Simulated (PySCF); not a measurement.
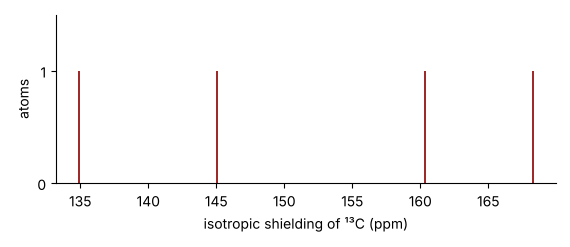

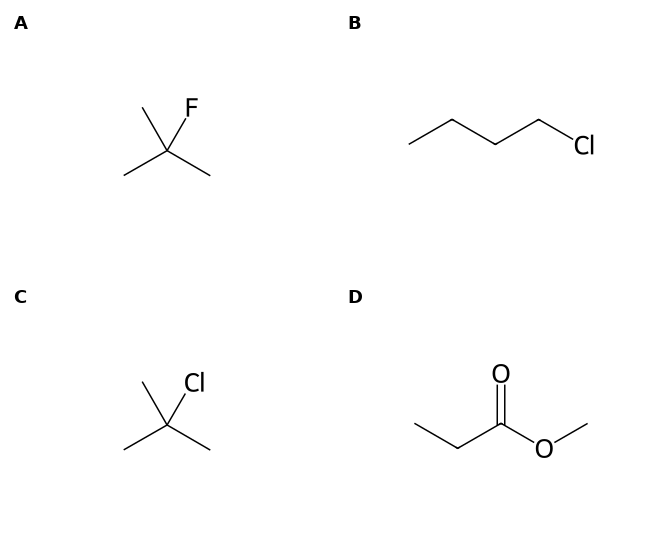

The sticks are computed shieldings of one of the molecules, for one fixed geometry (PBE0-D3(BJ)/def2-SVP) with near-equal lines merged to their mean. Low shielding means a high chemical shift. Method: GIAO PBE0/pcSseg-1 NMR shielding, non-relativistic, gas phase (PySCF 2.14.0).

> Match the spectrum to a structure.

B, `CCCCCl`. Its 4 C atoms give lines at 134.9, 145.0, 160.4, 168.3 ppm.

Timing: 4 timed runs behind this (PBE0/pcSseg-1 NMR shielding; inputs of 14 atoms) needed 8.4 to 18 s of wall time each, on one thread of Intel Xeon at 2.3 GHz (where recorded). Some hosts were shared with other jobs.
